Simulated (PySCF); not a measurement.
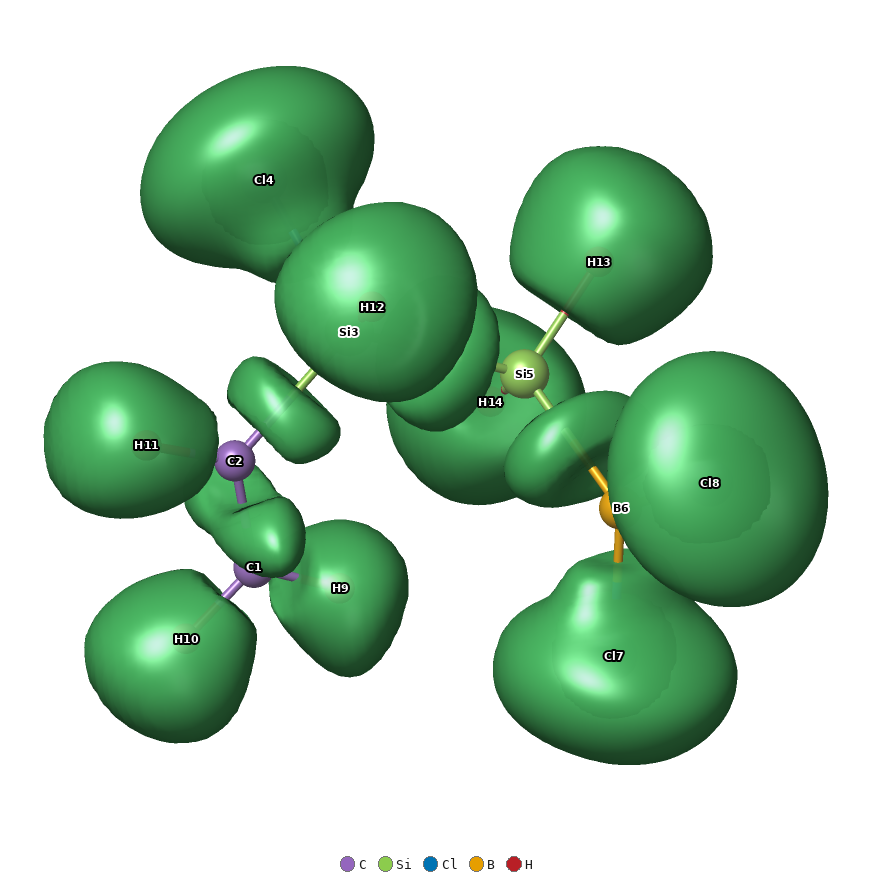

Figure. C2H6BCl3Si2. Isosurface of the ELF at 0.75 (green), seen at a tilt. Only the valence region is drawn (cores and ρ < 0.01 e/Å³ removed).

Geometry: GFN2-xTB.

The calculation used PBE0/pcSseg-1, SCF density, gas phase, non-relativistic in PySCF.

Input file:

```
{"job": {"kind": "nmr", "xc": "PBE0", "basis": "pcSseg-1"}, "charge": 0, "multiplicity": 1}
C      1.811639     0.741815    -0.922141
C      1.856932     0.454320     0.369473
Si     0.465968    -0.384060     1.336462
Cl     1.283506    -1.987807     2.273472
Si    -1.289092    -1.040578    -0.052331
B     -2.246330     0.523656    -0.788512
Cl    -1.967083     1.108319    -2.384993
Cl    -3.349845     1.427734     0.182398
H      0.945892     0.516939    -1.526303
H      2.631861     1.214653    -1.440151
H      2.761137     0.699487     0.915805
H      0.081775     0.537771     2.415658
H     -2.207159    -1.894740     0.716607
H     -0.779879    -1.917982    -1.117610
```

Command:

```sh
OMP_NUM_THREADS=1 python probes_run.py task.json out
```

### Where are the electrons localised?

At this value the surface marks out one region between bonded B–Si atoms (shared pairs), one region between bonded C–C atoms (shared pairs), one region between bonded C–Si atoms (shared pairs), one region between bonded Si–Si atoms (shared pairs), six regions around hydrogen nuclei and three regions on Cl in which the atom's valence shell and bonds are merged.

Values along some short contacts:
C–C (1.32 Å): the ELF peaks at about 0.95 between the atoms; a multiple bond. B–Cl (1.72 Å): the ELF peaks at about 0.90 between the atoms; a shared but strongly polarised pair.

Cost: the PBE0/pcSseg-1 NMR shielding run behind this (14 atoms in its input) took 79 s of wall time on one thread of Arm Neoverse N1, with a peak memory of 0.88 GiB. The host was shared with other jobs.
